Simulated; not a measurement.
# HP (charge -1): composite energy at a relaxed geometry, by script

A script is to give a composite energy at a relaxed geometry; the system is HP (charge -1).

All numbers are computed with the Python package of the program. The levels of theory stand in the script.

**1. The system**

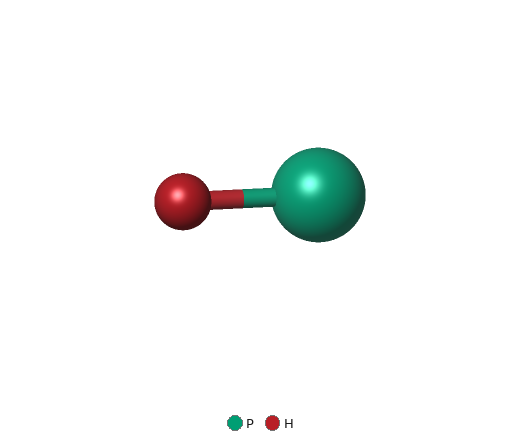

The structure that the script starts from, seen from a chosen angle (phosphorus teal, hydrogen red).

The script holds or builds the structure itself.

**2. Script**

Contents of hp_composite.py:

```python
import itertools

import dft as az
from ase.data import atomic_numbers, covalent_radii
import numpy as np

geometry_ang = [
    ("P", (0.0, 0.0, 0.0)),
    ("H", (0.0, 0.0, 1.485)),
]
molecule = az.Crystal.molecule()
for symbol, xyz in geometry_ang:
    molecule = molecule.atom(symbol, xyz)

calc = (
    molecule.calculation()
    .basis(gaussian="def2-SVP")
    .functional("b3lyp", dispersion="d3bj")
    .charge(-1)
    .spin("collinear", total=1)
)
symbols = [site.symbol for site in molecule.cartesian_sites]
start = np.array([site.position_ang for site in molecule.cartesian_sites], dtype=float)
summary = calc.relax(force_tolerance=0.01).run().report
end = np.array(summary["positions_ang"])
radius = [covalent_radii[atomic_numbers[s]] for s in symbols]
span = lambda where, i, j: np.linalg.norm(where[i] - where[j])
bonded = [(i, j) for i, j in itertools.combinations(range(len(symbols)), 2) if min(span(start, i, j), span(end, i, j)) < 1.2 * (radius[i] + radius[j])]
print("pair        before    after (A)")
for i, j in bonded:
    print(f"{symbols[i]}{i}-{symbols[j]}{j}".ljust(10), f"{span(start, i, j):8.4f} {span(end, i, j):8.4f}")

minimum = az.Crystal.molecule()
for symbol, place in zip(symbols, end):
    minimum = minimum.atom(symbol, place.tolist())
at_minimum = minimum.calculation().charge(-1).spin("collinear", total=1)
level = lambda method, basis: at_minimum.basis(gaussian=basis).correlation(method).run().report
small, large, cluster = level("mp2", "cc-pVDZ"), level("mp2", "cc-pVTZ"), level("ccsd_t", "cc-pVDZ")
corr = lambda each: (each["free_energy_ev"] - each["reference_energy_ev"]) / 27.211386246
mp2_limit = (27 * corr(large) - 8 * corr(small)) / 19
pieces = {"HF / cc-pVTZ": large["reference_energy_ev"] / 27.211386246, "MP2 correlation, DZ-TZ limit": mp2_limit, "CCSD(T) - MP2 / cc-pVDZ": corr(cluster) - corr(small)}
for name, value in pieces.items():
    print(f"{name:32s} {value:14.6f} Ha")
print(f"{'sum':32s} {sum(pieces.values()):14.6f} Ha")
print("T1 diagnostic", round(cluster["correlation"]["coupled_cluster"]["t1_diagnostic"], 4))
```

**3. The input behind the calls**

The package turns the script's settings into the engine's input (first run):

```yaml
crystal:
  periodic: [false, false, false]
  atoms:
    - { symbol: P, position_ang: [0.0, 0.0, 0.0] }
    - { symbol: H, position_ang: [0.0, 0.0, 1.485] }
basis:
  gaussian:
    orbitals: def2-SVP
hamiltonian:
  xc: b3lyp
  dispersion: d3bj
magnetization:
  spin_polarized: true
  initial_magnetization: 1.0
total_charge: -1.0
relax:
  f_tol: 0.01
```

**4. The run**

Launch:

```console
$ python hp_composite.py
```

Log:

```text
pair        before    after (A)
P0-H1        1.4850   1.4617
HF / cc-pVTZ                        -341.278147 Ha
MP2 correlation, DZ-TZ limit          -0.154164 Ha
CCSD(T) - MP2 / cc-pVDZ               -0.024105 Ha
sum                                 -341.456416 Ha
T1 diagnostic 0.0104
```

It took 2.6 s on 1 thread of Arm Neoverse V1, shared host; peak memory 0.16 GiB.

**5. The relaxation of run 0, step by step**

Step by step:

```csv
step,energy from step 1 (eV),largest force component (eV/Å)
1,0.0000,0.3603
2,-0.0037,0.1353
3,-0.0042,0.0040
```

Step 1 is the start.

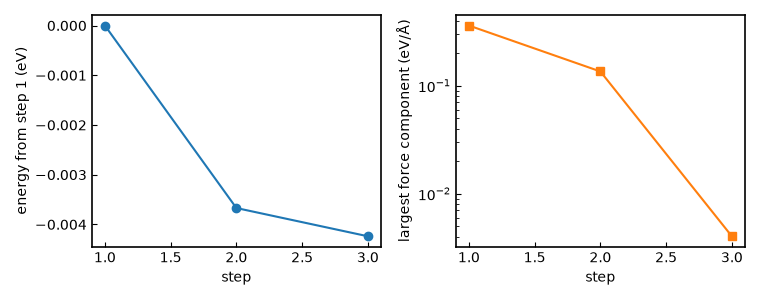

Energy and largest force along the relaxation.

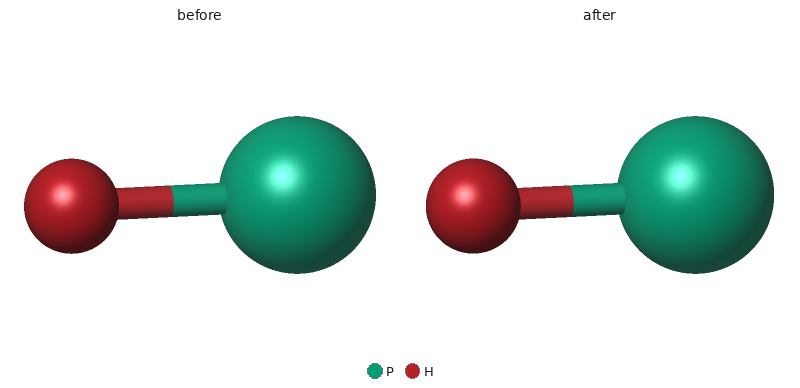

The structure before (left) and after (right) the relaxation, drawn at the same scale. The change is too small to see at this scale.

Before: Bond lengths: P1–H2 1.485 Å.

After: Bond lengths: P1–H2 1.462 Å.

Run 0 is this relaxation; the runs after it count from 1.

**6. Run by run**

The 3 runs, in the order started:

| run | basis | method | energy (eV) | <S²> | iterations in all | CPU time (s) |
| --- | --- | --- | --- | --- | --- | --- |
| 1 | cc-pVDZ | mp2 | -9288.8224 | 0.76 | 29 | 0.12 |
| 2 | cc-pVTZ | mp2 | -9290.4324 | 0.77 | 26 | 0.22 |
| 3 | cc-pVDZ | ccsd_t | -9289.4784 | 0.76 | 59 | 0.33 |

**7. Summary of results**

| quantity | value |
| --- | --- |
| T1 diagnostic | 0.0104 |
| composite energy | -341.456416 Ha |
| runs compared | 3 |

All 3 runs converged, in 26 to 59 cycles. A T1 diagnostic under about 0.02 supports a single-reference treatment, as here. Run 0: After 2 moves the largest shift is 0.012 Å. What to keep in mind:
- The sum leaves out core correlation, relativity, the Hartree-Fock basis error and zero-point energy; a DZ-TZ extrapolation is rough.
- The run takes the species as open-shell (spin multiplicity 2), which needn't be its ground state.
- b3lyp holds the VWN-RPA fit, as in Gaussian; the form of ORCA and Turbomole is b3lyp5.
- Inner cores stay frozen, so this is valence correlation.
- For Al to Cl the sets with a tight d function, cc-pV(X+d)Z, are usual.
- Anions want diffuse functions, which this basis lacks.
